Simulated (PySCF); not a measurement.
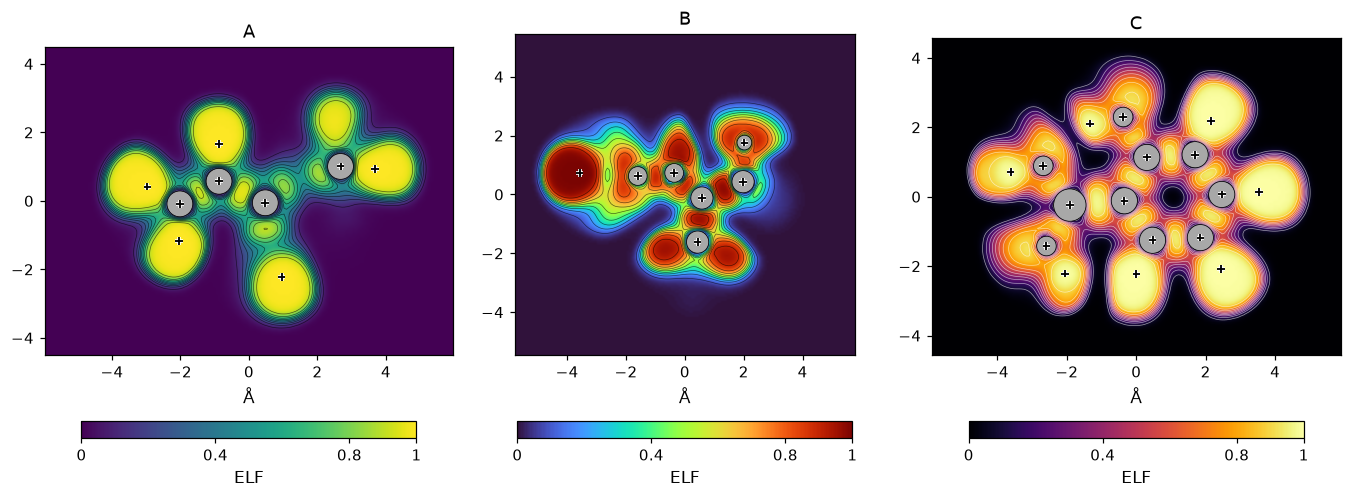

The ELF of 3 systems, each on a plane through atoms (crosses mark nuclei in the plane; grey discs cover the cores).

The calculation used PySCF 2.14.0, PBE0/pcSseg-1, SCF density, gas phase, non-relativistic.

System 1: C₆H₇BO₃ (SMILES OB(O)c1ccccc1O), the molecular plane. Geometry: GFN2-xTB.

```yaml
atoms:
  - { symbol: O, position_ang: [2.8952, -0.5266, -0.2232] }
  - { symbol: B, position_ang: [1.8948, 0.3615, 0.0128] }
  - { symbol: O, position_ang: [2.2774, 1.6417, 0.2887] }
  - { symbol: C, position_ang: [0.3616, -0.0028, -0.0143] }
  - { symbol: C, position_ang: [-0.0647, -1.3033, -0.3004] }
  - { symbol: C, position_ang: [-1.3991, -1.6522, -0.3314] }
  - { symbol: C, position_ang: [-2.3634, -0.6890, -0.0738] }
  - { symbol: C, position_ang: [-1.9835, 0.6045, 0.2112] }
  - { symbol: C, position_ang: [-0.6339, 0.9560, 0.2434] }
  - { symbol: O, position_ang: [-0.3405, 2.2413, 0.5299] }
  - { symbol: H, position_ang: [2.6349, -1.4261, -0.4127] }
  - { symbol: H, position_ang: [3.2275, 1.7670, 0.2789] }
  - { symbol: H, position_ang: [0.6744, -2.0680, -0.5053] }
  - { symbol: H, position_ang: [-1.6883, -2.6678, -0.5564] }
  - { symbol: H, position_ang: [-3.4112, -0.9504, -0.0946] }
  - { symbol: H, position_ang: [-2.7124, 1.3726, 0.4164] }
  - { symbol: H, position_ang: [0.6240, 2.3534, 0.5210] }
```

System 2: C₈H₁₃N, the plane of atoms C2, C1 and H11. Geometry: GFN2-xTB.

```json
{"atom": "C", "x (Å)": "2.7598", "y (Å)": "-0.8671", "z (Å)": "-0.1708"}
{"atom": "C", "x (Å)": "1.7048", "y (Å)": "-0.3061", "z (Å)": "0.3908"}
{"atom": "C", "x (Å)": "0.3936", "y (Å)": "-0.0828", "z (Å)": "-0.2828"}
{"atom": "C", "x (Å)": "-0.1046", "y (Å)": "-1.1514", "z (Å)": "-1.2755"}
{"atom": "C", "x (Å)": "-1.4129", "y (Å)": "-1.2798", "z (Å)": "-0.4837"}
{"atom": "C", "x (Å)": "-0.8952", "y (Å)": "-0.2763", "z (Å)": "0.5591"}
{"atom": "C", "x (Å)": "-1.5927", "y (Å)": "1.0773", "z (Å)": "0.5454"}
{"atom": "N", "x (Å)": "-1.1445", "y (Å)": "1.6529", "z (Å)": "-0.7110"}
{"atom": "C", "x (Å)": "0.2738", "y (Å)": "1.3567", "z (Å)": "-0.8102"}
{"atom": "H", "x (Å)": "2.7373", "y (Å)": "-1.2300", "z (Å)": "-1.1848"}
{"atom": "H", "x (Å)": "3.6915", "y (Å)": "-0.9836", "z (Å)": "0.3565"}
{"atom": "H", "x (Å)": "1.7614", "y (Å)": "0.0627", "z (Å)": "1.4086"}
{"atom": "H", "x (Å)": "0.4984", "y (Å)": "-2.0567", "z (Å)": "-1.2712"}
{"atom": "H", "x (Å)": "-0.2200", "y (Å)": "-0.7970", "z (Å)": "-2.2967"}
{"atom": "H", "x (Å)": "-2.2869", "y (Å)": "-0.9201", "z (Å)": "-1.0207"}
{"atom": "H", "x (Å)": "-1.6122", "y (Å)": "-2.2754", "z (Å)": "-0.0928"}
{"atom": "H", "x (Å)": "-0.7670", "y (Å)": "-0.6777", "z (Å)": "1.5630"}
{"atom": "H", "x (Å)": "-1.2820", "y (Å)": "1.6673", "z (Å)": "1.4260"}
{"atom": "H", "x (Å)": "-2.6813", "y (Å)": "0.9926", "z (Å)": "0.5496"}
{"atom": "H", "x (Å)": "-1.3343", "y (Å)": "2.6472", "z (Å)": "-0.7746"}
{"atom": "H", "x (Å)": "0.8975", "y (Å)": "2.0235", "z (Å)": "-0.1892"}
{"atom": "H", "x (Å)": "0.6052", "y (Å)": "1.4433", "z (Å)": "-1.8468"}
```

System 3: C₅H₇F₃N₂ (SMILES C=N/N=C(\CC)C(F)(F)F), the plane of atoms C5, C4 and C7. Geometry: GFN2-xTB.

```xyz
17

C     2.9613    0.3483   -0.0983
N     2.0562   -0.1414    0.6257
N     1.0456   -0.8584    0.4011
C    -0.1972   -0.5993    0.3844
C    -0.8298    0.7658    0.3795
C    -1.0460    1.2799   -1.0471
C    -1.1232   -1.7848    0.3623
F    -0.4866   -2.9534    0.2649
F    -1.8831   -1.8466    1.4752
F    -1.9939   -1.7312   -0.6643
H     2.9321    0.3566   -1.1840
H     3.8138    0.7815    0.3964
H    -0.1692    1.4484    0.9199
H    -1.7878    0.7181    0.9000
H    -0.1007    1.3269   -1.5834
H    -1.7207    0.6248   -1.5917
H    -1.4778    2.2770   -1.0178
```

Q: Match each panel to its system.

A: Panel A is system 2, C₈H₁₃N: the plane holds C and H. C–C (1.32 Å): the ELF peaks at about 0.90 between the atoms (a short, multiple covalent bond). Panel B is system 3, C₅H₇F₃N₂: the plane holds N, C, F and H. C–N (1.27 Å): the ELF peaks at about 0.90 between the atoms: a short, multiple covalent bond. Panel C is system 1, C₆H₇BO₃: the plane holds O, B, C and H. C–O (1.35 Å): the ELF peaks at about 0.90 between the atoms: a shared but strongly polarised pair.

Time and hardware: 3 timed runs behind this (PBE0/pcSseg-1 NMR shielding; inputs of 17 to 22 atoms) took 33 to 52 s of wall time each, on one thread of Arm Neoverse V1 or Arm Neoverse V2. The hosts were shared with other jobs.
